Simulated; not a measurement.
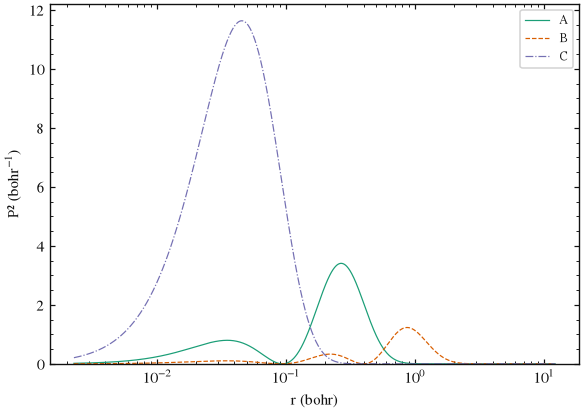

System: the neutral titanium atom, configuration [Ar] 3d2.5 4s1.5. Level of theory: scalar-relativistic Kohn-Sham, r2SCAN, spin-unpolarised, spherical densities, finite nucleus. Computed with the in-house radial solver.

```
Z 22
configuration [Ar] 3d2.5 4s1.5
relativity scalar-relativistic
functional r2scan,r2scan
spin unpolarised
nucleus finite rms 3.5921 fm
c 137.035999084
```

Launched within a batch that task.json describes:
```bash
python run_ks.py task.json out
```

The plot shows the radial probability densities P² of 3s, 1s and 2s.

Which curve belongs to which orbital?

A is 2s; B is 3s; C is 1s. 1s: outer maximum at 0.0456 bohr, ⟨r⟩ = 0.0696 bohr, 0 nodes, eigenvalue −4887 eV; 2s: outer maximum at 0.268 bohr, ⟨r⟩ = 0.324 bohr, 1 node, eigenvalue −542.4 eV; 3s: outer maximum at 0.870 bohr, ⟨r⟩ = 1.01 bohr, 2 nodes, eigenvalue −63.1 eV.

The run behind this took 0.08 s (wall time) on one thread of Arm Neoverse V2. The host was shared with other jobs, which can slow a run.
